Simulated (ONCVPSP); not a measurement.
**Pseudopotential generation for Fe: ONCV, PBEsol**

Task: generate the file, and judge it by its errors in other configurations, its logarithmic derivatives, its ghosts and its cutoff.

The numbers are computed with ONCVPSP 4.0.1 (PBEsol, scalar-relativistic, spin-unpolarised reference atom).

## (1) Starting point

The settings as typed:

* element: iron (Fe, Z = 26)
* type: optimised norm-conserving Vanderbilt (ONCV)
* frozen core: [Ne]
* valence charge: 16
* reference configuration: 3s2 3p6 3d6 4s2
* partial waves: 3s+4s: rc 1.45 bohr, ncon 4, nbas 8, qcut 7.3 1/bohr, 2 projectors; 3p: rc 1.15 bohr, ncon 3, nbas 7, qcut 14.5 1/bohr, 3 projectors, debl 2.5 Ha; 3d: rc 0.90 bohr, ncon 4, nbas 7, qcut 11.9 1/bohr, 3 projectors, debl 3 Ha
* local potential: polynomial inside 0.60 bohr (lpopt 5, dvloc0 0 Ha)
* core correction: Teter function, fcfact 4.25, rcfact 1.65

## (2) Generation

Input file Fe.dat:

```
# ATOM AND REFERENCE CONFIGURATION
# atsym  z   nc   nv     iexc    psfile
  Fe 26.00    3    4  -116133      upf
#
#   n    l    f
    1    0    2.00
    2    0    2.00
    2    1    6.00
    3    0    2.00
    3    1    6.00
    3    2    6.00
    4    0    2.00
#
# PSEUDOPOTENTIAL AND OPTIMIZATION
# lmax
    2
#
#   l,   rc,      ep,       ncon, nbas, qcut
    0    1.45    0.00    4    8    7.30
    1    1.15    0.00    3    7   14.50
    2    0.90    0.00    4    7   11.90
#
# LOCAL POTENTIAL
# lloc, lpopt,  rc(5),   dvloc0
    4    5    0.60    0.00
#
# VANDERBILT-KLEINMAN-BYLANDER PROJECTORs
# l, nproj, debl
    0    2    3.10
    1    3    2.50
    2    3    3.00
#
# MODEL CORE CHARGE
# icmod, fcfact, rcfact
    3    4.25    1.65
#
# LOG DERIVATIVE ANALYSIS
# epsh1, epsh2, depsh
   -5.00    5.00    0.04
#
# OUTPUT GRID
# rlmax, drl
    6.00    0.01
#
# TEST CONFIGURATIONS
# ncnf
    4
# nvcnf
#   n    l    f
    4
    3    0    2.00
    3    1    6.00
    3    2    6.00
    4    0    1.00
#
    4
    3    0    2.00
    3    1    6.00
    3    2    6.00
    4    0    0.00
#
    4
    3    0    2.00
    3    1    6.00
    3    2    5.00
    4    0    0.00
#
    4
    3    0    2.00
    3    1    6.00
    3    2    6.00
    4    0    1.50
#
```

On the command line:

```console
$ oncvpsp.x < Fe.dat > Fe.out
```

The output, Fe.out (without the consistency checks and plot data):

```text
ONCVPSP  (Optimized Norm-Conservinng Vanderbilt PSeudopotential)
scalar-relativistic version 4.0.1

#   n    l    f        energy (Ha)
    1    0    2.00    -2.5693999E+02
    2    0    2.00    -3.0091854E+01
    2    1    6.00    -2.5650822E+01
    3    0    2.00    -3.4458496E+00
    3    1    6.00    -2.2021766E+00
    3    2    6.00    -2.7670153E-01
    4    0    2.00    -1.9517115E-01

Reference configufation results
  iterations    30
  all-electron total energy (Ha)   -1.27126255D+03

Begin loop to  construct optimized pseudo wave functions
and semi-local pseudopoentials for all angular momenta

Calculating optimized projector #   1

 for l=   0

    Fraction of norm inside rc  0.965046
    Optimizing pswf for qcut=   7.31 a_B^-1,  ecut=  26.72 Ha
    Residual kinetic energy error=  1.62D-05 Ha

    Energy error per electron        Cutoff
         Ha          eV             Ha
         0.01000     0.27211        9.05
         0.00100     0.02721       11.98
         0.00010     0.00272       21.90
         0.00001     0.00027       36.88

Calculating optimized projector #   2

 for l=   0

    Fraction of norm inside rc  0.052815
    Optimizing pswf for qcut=   7.31 a_B^-1,  ecut=  26.72 Ha
    Residual kinetic energy error=  2.48D-05 Ha

    Energy error per electron        Cutoff
         Ha          eV             Ha
         0.01000     0.27211        6.77
         0.00100     0.02721       10.05
         0.00010     0.00272       22.56
         0.00001     0.00027       39.81

   Wellstate for l =  1  n =  4
     eigenvalue =   0.2978
     asymptotic potential =   0.7978
     half-point radius =  3.0531

   Wellstate for l =  1  n =  5
     eigenvalue =   2.7978
     asymptotic potential =   3.2978
     half-point radius =  2.5689

Calculating optimized projector #   1

 for l=   1

    Fraction of norm inside rc  0.818932
    Optimizing pswf for qcut=  14.50 a_B^-1,  ecut= 105.13 Ha
    Residual kinetic energy error=  1.08D-08 Ha

    Energy error per electron        Cutoff
         Ha          eV             Ha
         0.01000     0.27211       24.57
         0.00100     0.02721       46.08
         0.00010     0.00272       67.04
         0.00001     0.00027       79.92

Calculating optimized projector #   2

 for l=   1

    Fraction of norm inside rc  0.054663
    Optimizing pswf for qcut=  14.50 a_B^-1,  ecut= 105.13 Ha
    Residual kinetic energy error=  1.99D-09 Ha

    Energy error per electron        Cutoff
         Ha          eV             Ha
         0.01000     0.27211       19.87
         0.00100     0.02721       27.24
         0.00010     0.00272       53.92
         0.00001     0.00027       71.62

Calculating optimized projector #   3

 for l=   1

    Fraction of norm inside rc  0.058806
    Optimizing pswf for qcut=  14.50 a_B^-1,  ecut= 105.13 Ha
    Residual kinetic energy error=  4.80D-09 Ha

    Energy error per electron        Cutoff
         Ha          eV             Ha
         0.01000     0.27211       22.68
         0.00100     0.02721       30.31
         0.00010     0.00272       60.50
         0.00001     0.00027       76.20

   Wellstate for l =  2  n =  5
     eigenvalue =   2.7233
     asymptotic potential =   3.2233
     half-point radius =  2.9665

   Wellstate for l =  2  n =  6
     eigenvalue =   5.7233
     asymptotic potential =   6.2233
     half-point radius =  2.7083

Calculating optimized projector #   1

 for l=   2

    Fraction of norm inside rc  0.444059
    Optimizing pswf for qcut=  11.89 a_B^-1,  ecut=  70.68 Ha
    Residual kinetic energy error=  6.82D-03 Ha

    Energy error per electron        Cutoff
         Ha          eV             Ha
         0.01000     0.27211       67.28
         0.00100     0.02721      179.66
         0.00010     0.00272      220.20
         0.00001     0.00027      302.01

Calculating optimized projector #   2

 for l=   2

    Fraction of norm inside rc  0.064076
    Optimizing pswf for qcut=  11.89 a_B^-1,  ecut=  70.68 Ha
    Residual kinetic energy error=  3.98D-03 Ha

    Energy error per electron        Cutoff
         Ha          eV             Ha
         0.01000     0.27211       63.77
         0.00100     0.02721       82.06
         0.00010     0.00272      169.59
         0.00001     0.00027      226.83

Calculating optimized projector #   3

 for l=   2

    Fraction of norm inside rc  0.042010
    Optimizing pswf for qcut=  11.89 a_B^-1,  ecut=  70.68 Ha
    Residual kinetic energy error=  8.96D-03 Ha

    Energy error per electron        Cutoff
         Ha          eV             Ha
         0.01000     0.27211       69.55
         0.00100     0.02721       88.52
         0.00010     0.00272      238.20
         0.00001     0.00027      356.67

Construct Vanderbilt / Kleinmman-Bylander projectors

B matrix Hermiticity error, ll=   0
   1   2    2.9886E-04

  Orthonormal projector coefficients  2.1109E+01  2.0169E+00

B matrix Hermiticity error, ll=   1
   1   2    2.9051E-04
   1   3   -6.2773E-04
   2   3    1.1778E-04

  Orthonormal projector coefficients  1.8929E+01  3.5131E+00  2.0526E-01

B matrix Hermiticity error, ll=   2
   1   2   -3.0964E-04
   1   3    5.3576E-04
   2   3    1.4104E-04

  Orthonormal projector coefficients -1.9473E+02 -1.0731E+01 -6.2518E+00

Model core correction analysis
  based on d2Exc/dn_idn_j

d2excae - all-electron derivatives

   -4.217296D-02   -3.918022D-02   -2.825018D-02   -1.984781D-03
   -3.918045D-02   -3.754580D-02   -2.792542D-02   -2.421053D-03
   -2.825064D-02   -2.792568D-02   -2.561222D-02   -7.408759D-03
   -1.984731D-03   -2.420907D-03   -7.406860D-03   -3.176022D-02

d2excps - pseudofunction derivatives with no core correction

   -5.139133D-02   -4.061807D-02   -3.122882D-02   -2.753339D-03
   -4.061889D-02   -3.950138D-02   -3.121395D-02   -2.470567D-03
   -3.122926D-02   -3.121420D-02   -2.774784D-02   -7.526416D-03
   -2.753974D-03   -2.470418D-03   -7.524523D-03   -3.181226D-02

rms 2nd derivative error    2.937803E-03

rmatch, rhocmatch    0.4070   47.3508

Teter function model core charge with specified parameters

d2excps - pseudofunction derivatives with core correction

   -3.635989D-02   -3.456768D-02   -2.679960D-02   -1.766990D-03
   -3.456755D-02   -3.556103D-02   -2.801612D-02   -2.099213D-03
   -2.679972D-02   -2.801633D-02   -2.511219D-02   -7.262638D-03
   -1.766905D-03   -2.099048D-03   -7.260736D-03   -3.174741D-02

rms 2nd derivative error    2.306327E-03

Pseudoatom total energy -124.425654

Diagnostic tests using Vanderbilt-Kleinman-Bylander pseudopotentials
  1 or more projectors used as specified by nproj input data

   l    rcore       rmatch      e in        delta e   norm test  slope test

   0   1.4554740   1.4996653  -3.4458496   0.0000037   1.0001752   1.0001569
   0   1.4554740   1.4996653  -0.1951712   0.0000034   1.0000319   1.0000255

   1   1.1526122   1.1876080  -2.2021766  -0.0000111   1.0001610   1.0001858
   1   1.1526122   1.1876080   0.2978234   0.0000325   1.0003599   1.0003599
   1   1.1526122   1.1876080   2.7978234   0.0001509   1.0004220   1.0004220

   2   0.9019158   0.9292999  -0.2767015   0.0000404   1.0001358   1.0001744
   2   0.9019158   0.9292999   2.7232985   0.0000008   1.0003928   1.0003928
   2   0.9019158   0.9292999   5.7232985   0.0000767   1.0005048   1.0005048

 Testing for bound ghosts
   n   l    E NL Schr. Eq   E Basis Diag.   E Cutoff

   1   0       -3.445846       -3.445843    124.86
   2   0       -0.195168       -0.103042    124.86

   2   1       -2.202188       -2.201985    228.14

       2                      -21.126234    422.52  WARNING - GHOST(-)
   3   2       -0.276661       -0.224640    422.52

 Testing for highly-localized positive-energy ghosts
       l    <radius>/rc     E Basis Diag.   E Cutoff

       0        0.831178        6.321846    124.86  WARNING - GHOST(+)

       2        0.940931      230.514246    422.52  WARNING - GHOST(+)

Test configuration 0

   n   l     f        eae           eps        diff
   1   0  2.0000 -256.93999139
   2   0  2.0000  -30.09185367
   2   1  6.0000  -25.65082166
   3   0  2.0000   -3.44584960   -3.44584591    3.70D-06
   3   1  6.0000   -2.20217663   -2.20218777   -1.11D-05
   3   2  6.0000   -0.27670153   -0.27666113    4.04D-05
   4   0  2.0000   -0.19517115   -0.19516779    3.36D-06

    Total energies and differences
      AE_ref= -1.27126255D+03  AE_tst= -1.27126255D+03  dif=  0.00D+00
      PS_ref= -1.24425654D+02  PS_tst= -1.24425654D+02  dif=  1.56D-13
      PSP excitation error= -1.56D-13

Test configuration 1

   n   l     f        eae           eps        diff
   1   0  2.0000 -257.25570167
   2   0  2.0000  -30.40051449
   2   1  6.0000  -25.96007877
   3   0  2.0000   -3.75938055   -3.75928932    9.12D-05
   3   1  6.0000   -2.51620227   -2.51613587    6.64D-05
   3   2  6.0000   -0.58740719   -0.58745504   -4.79D-05
   4   0  1.0000   -0.45300999   -0.45298075    2.92D-05

    Total energies and differences
      AE_ref= -1.27126255D+03  AE_tst= -1.27094116D+03  dif=  3.21D-01
      PS_ref= -1.24425654D+02  PS_tst= -1.24104247D+02  dif=  3.21D-01
      PSP excitation error= -1.68D-05

Test configuration 2

   n   l     f        eae           eps        diff
   1   0  2.0000 -257.62357978
   2   0  2.0000  -30.75760549
   2   1  6.0000  -26.31807394
   3   0  2.0000   -4.12224129   -4.12224728   -5.99D-06
   3   1  6.0000   -2.87930493   -2.87919303    1.12D-04
   3   2  6.0000   -0.94389686   -0.94413415   -2.37D-04

    Total energies and differences
      AE_ref= -1.27126255D+03  AE_tst= -1.27034890D+03  dif=  9.14D-01
      PS_ref= -1.24425654D+02  PS_tst= -1.23511980D+02  dif=  9.14D-01
      PSP excitation error= -2.33D-05

Test configuration 3

   n   l     f        eae           eps        diff
   1   0  2.0000 -258.33564413
   2   0  2.0000  -31.49281204
   2   1  6.0000  -27.05119419
   3   0  2.0000   -4.80932649   -4.81295500   -3.63D-03
   3   1  6.0000   -3.55721742   -3.55769398   -4.77D-04
   3   2  5.0000   -1.58674070   -1.58660255    1.38D-04

    Total energies and differences
      AE_ref= -1.27126255D+03  AE_tst= -1.26909254D+03  dif=  2.17D+00
      PS_ref= -1.24425654D+02  PS_tst= -1.22255444D+02  dif=  2.17D+00
      PSP excitation error= -1.92D-04

Test configuration 4

   n   l     f        eae           eps        diff
   1   0  2.0000 -257.09052646
   2   0  2.0000  -30.23933178
   2   1  6.0000  -25.79855845
   3   0  2.0000   -3.59562685   -3.59556323    6.36D-05
   3   1  6.0000   -2.35221085   -2.35218382    2.70D-05
   3   2  6.0000   -0.42543556   -0.42543115    4.40D-06
   4   0  1.5000   -0.32009245   -0.32007809    1.44D-05

    Total energies and differences
      AE_ref= -1.27126255D+03  AE_tst= -1.27113414D+03  dif=  1.28D-01
      PS_ref= -1.24425654D+02  PS_tst= -1.24297235D+02  dif=  1.28D-01
      PSP excitation error= -9.04D-06
```

Wall time 5 s (1 thread, shared host).

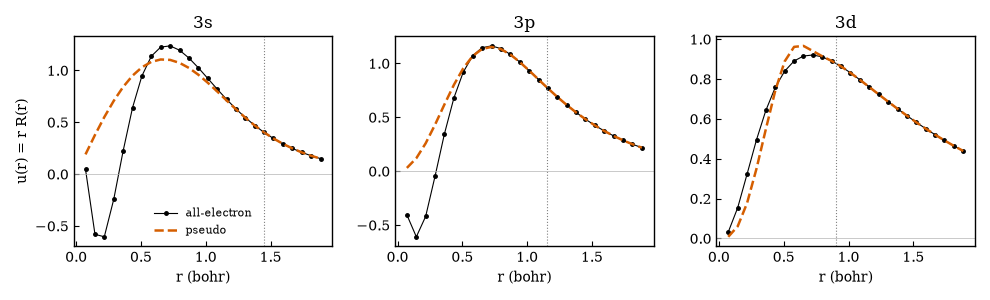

Bound waves of the atom and their pseudo partners (3s, 3p, 3d), with the matching radii dotted. The curves join 26 sampled radii, too few to resolve the innermost nodes.

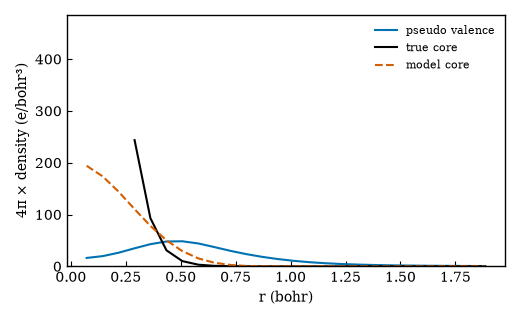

Valence density, true core and model core. The true core is left out near the nucleus, where the program caps it.

## (3) Transferability, from the output's test configurations

Excitation and ionisation energies from 3s2 3p6 3d6 4s2, with the error of the potential.

```tsv
valence configuration	charge	ΔE all-electron (eV)	error AE − PS (meV)
3s2 3p6 3d6 4s1	+1	8.745	-0.5
3s2 3p6 3d6 4s0	+2	24.862	-0.6
3s2 3p6 3d5 4s0	+3	59.049	-5.2
3s2 3p6 3d6 4s1.5	+0.5	3.494	-0.2
```

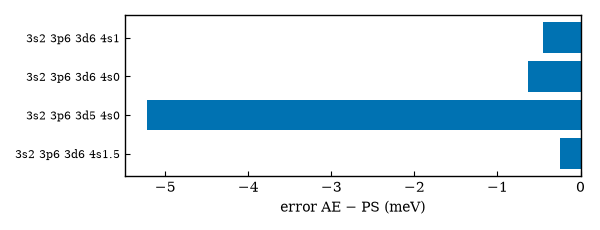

Error of the potential in each test configuration.

## (4) Scattering by logarithmic derivatives

Taken from the files of the generation run. The phase is arctan(r·R′/R) of the radial function R, unwrapped, with energies in Ha. A pole is an energy at which the radial function vanishes at the test radius. The pseudo phase is shifted by a multiple of π to meet the all-electron one at the reference energy. Levels narrower than the energy grid can be missing from the poles. The last column is the largest difference on the grid between −0.5 and +0.5 Ha.

| channel | radius (bohr) | reference (Ha) | poles AE | poles PS | window around the reference with phases within 0.05 rad (Ha) | largest difference near zero (rad) |
| --- | --- | --- | --- | --- | --- | --- |
| s | 1.47 | -0.20 | -3.09 | -3.09 | the whole range | 0.000 |
| p | 1.17 | -2.20 | -0.56 | -0.56 | the whole range | 0.000 |
| d | 0.91 | -0.28 | 3.60 | 3.60 | the whole range | 0.000 |

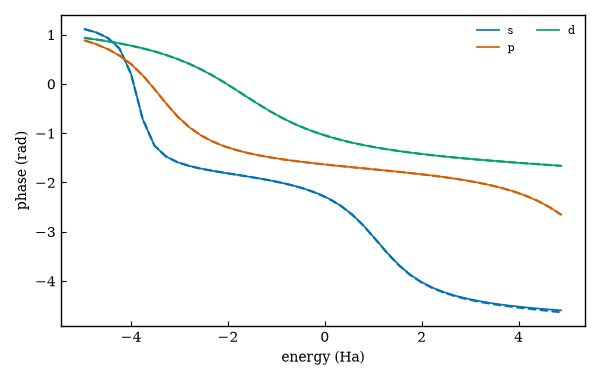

All-electron (solid) and pseudo (dashed) phases against energy.

## (5) Convergence and ghost test

Read off the output, the cutoffs (Ha) at which the residual kinetic energy of the hardest occupied pseudo-wave falls to 1 and 0.1 mHa per electron: 180 Ha and 220 Ha.

The program's own ghost test: GHOST(-) flagged for d at -574.9 eV; GHOST(+) flagged for s at 172.0 eV, d at 6272.6 eV.

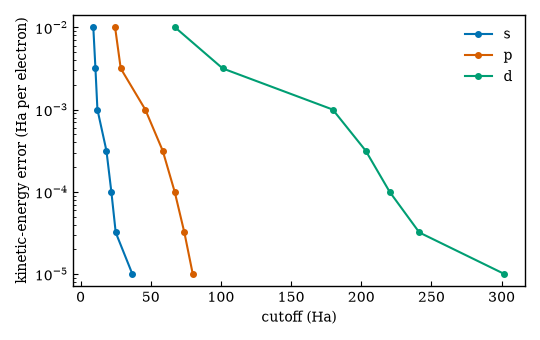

Convergence profile of the first projector's wave in each channel.

## (6) Results

| quantity | value |
| --- | --- |
| cutoffs for 1 and 0.1 mHa per electron, occupied waves | 180 Ha and 220 Ha |
| bound ghosts | d at -574.87 eV |
| GHOST(+) flags | s at 172 eV, d at 6273 eV |
| largest test error (AE − PS) | -5.2 meV, for 3s2 3p6 3d5 4s0 |
| largest phase difference near zero energy, channels read | 0.000 rad |
| rms error of d²Exc/dn², without and with the model core | 2.94 and 2.31 mHa |

In words: It has a bound ghost (d), a state that the atom doesn't have, and that rules the file out. The worst unpolarised test, 3s2 3p6 3d5 4s0, is off by 5.2 meV on 59.0 eV; by total energies transferability rates as good. Atomic tests can pass in spite of a ghost, since they solve only for the levels asked. It counts as very hard, with 180 Ha needed at the looser tolerance. At the looser tolerance the 3d wave is the slowest; 3p needs 46 Ha. Near zero energy the phases of the channels with partial waves agree within 0.001 rad. The program also flags highly localised states, GHOST(+) (s, d). All of this concerns the isolated atom, not yet a solid.
